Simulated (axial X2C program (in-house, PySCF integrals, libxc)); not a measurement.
## Run report: HsAl, relativistic diatomic calculation

- system: HsAl, single determinant with Ω = 3/2.
- method: PBE0, two-component X2C with atomic mean-field Coulomb and Gaunt terms, Hs dyall-cv3z, Al dyall-v3z (cores contracted) (axial X2C program (in-house, PySCF integrals, libxc))

**Key numbers**

| quantity | value |
| --- | --- |
| outcome | converged |
| bond length rₑ | 2.424 Å |
| ωₑ | 348.4 cm⁻¹ |
| energy at the minimum | −43019.14780 hartree |
| depth below the fragments | 2.13 eV |
| hardware | 1 thread of Arm Neoverse N1, 24 GiB of memory available, shared host |
| wall time | 17 s |

**Remarks**

Caveats: 5 of the 10 points asked for were kept.

**Input file**
```
{"zs": [108, 13], "q": 0, "bas": ["dyall-cv3z", "dyall-v3z"], "levels": ["PBE0", "HF", "LDA"], "cc": true, "r0": 2.6, "thr": -2.0, "nmax": 90, "npts": 10, "nst": 2, "ntry": 6}
```

The line is the task of a batch: nuclear charges, charge, bases, the levels to run, a first guess of the distance and further settings. This report covers PBE0 with spin-orbit coupling. The log is that of the reference distance 2.434 Å, started from orbitals converged before.

Launched within a batch (the task file carries these settings):
```bash
python <driver script> task.json out
```

**Output**
```
two-component X2C + atomic mean field  PBE0
basis functions 270  fitting functions 1249  grid points 5083
iter        total energy     max residual
   1     -43019.147788486     7.93e-06
   2     -43019.147788497     1.14e-05
   3     -43019.147788500     1.08e-05
   4     -43019.147788505     3.18e-06
   5     -43019.147788508     2.42e-06
   6     -43019.147788509     1.40e-06
converged
one-electron -58512.63623744  Coulomb 15929.83633431  exact exchange -168.23343198  xc functional -518.75219538  nuclear repulsion 305.24437310  atomic mean-field constant -54.60663112
```

**The points of the curve**

```csv
R (Å),E (hartree),"dipole (D; origin at the first atom, positive when the second is positive)",highest filled (eV),lowest empty (eV)
2.288,−43019.143271,−0.07,−5.72,−2.88
2.361,−43019.146919,0.03,−5.57,−2.80
2.434,−43019.147789,0.17,−5.43,−2.73
2.519,−43019.146209,0.35,−5.27,−2.66
2.604,−43019.142675,0.56,−5.12,−2.60
```

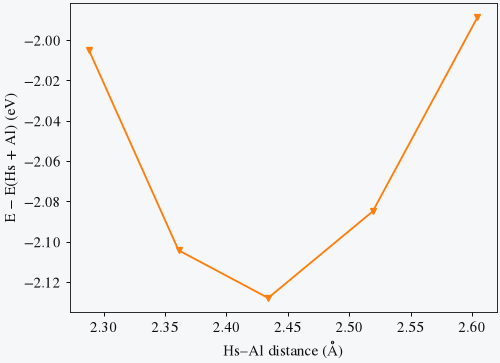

**Figure 1.** Energy at 5 bond lengths, for one set of occupations held fixed; the line joins the points. A polynomial of degree 3 through 5 points gives rₑ = 2.424 Å, ωₑ = 348.4 cm⁻¹ and Bₑ = 0.1169 cm⁻¹. The minimum lies 2.13 eV below Hs + Al, each computed as one determinant at the same level.

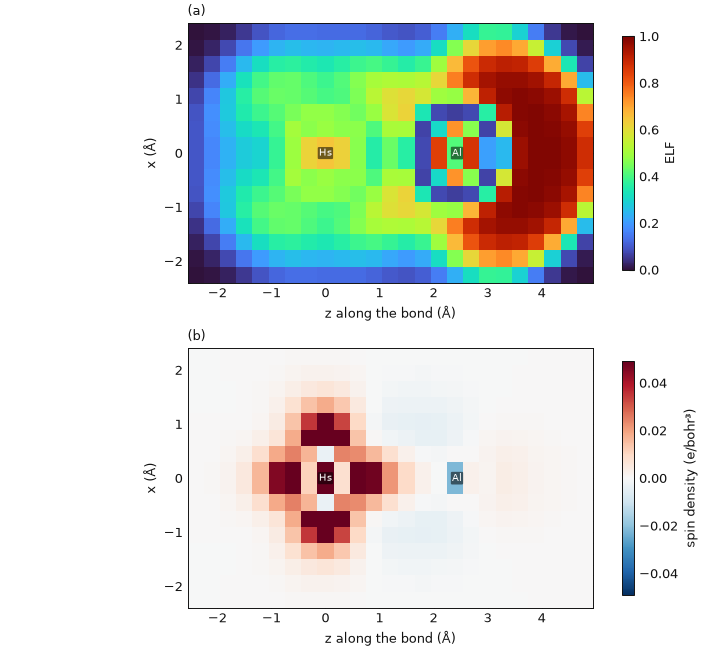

**Figure 2.** (a) electron localisation function; (b) spin density, in a plane that holds the axis, at 2.43 Å, on points 0.3 Å apart (one half computed, the other mirrored); the structure near the nuclei is finer than these points.

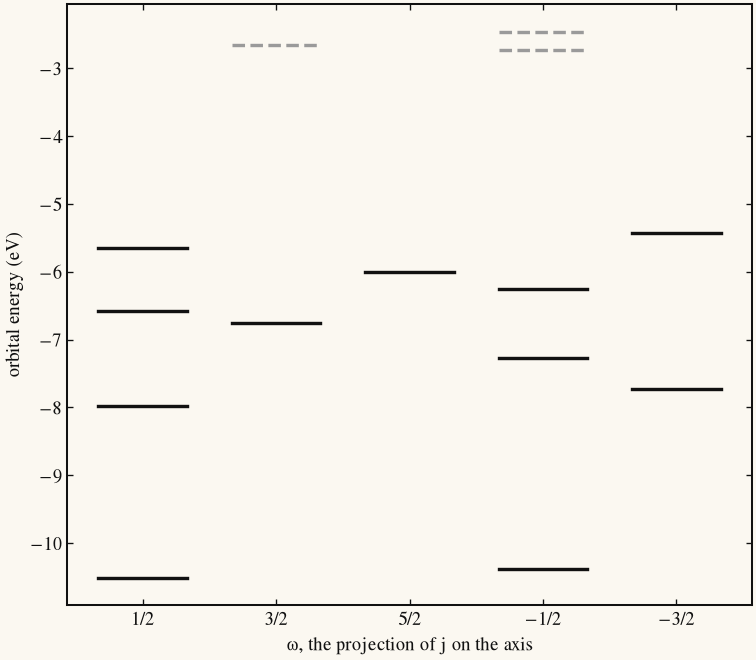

**Figure 3.** Orbital energies near the frontier at 2.43 Å, filled (solid) and empty (dashed). The highest filled spinor (−3/2; 75 % Hs d, 19 % Al p) lies at −5.43 eV, the lowest empty one (−1/2; 63 % Hs d, 18 % Al p) at −2.73 eV.
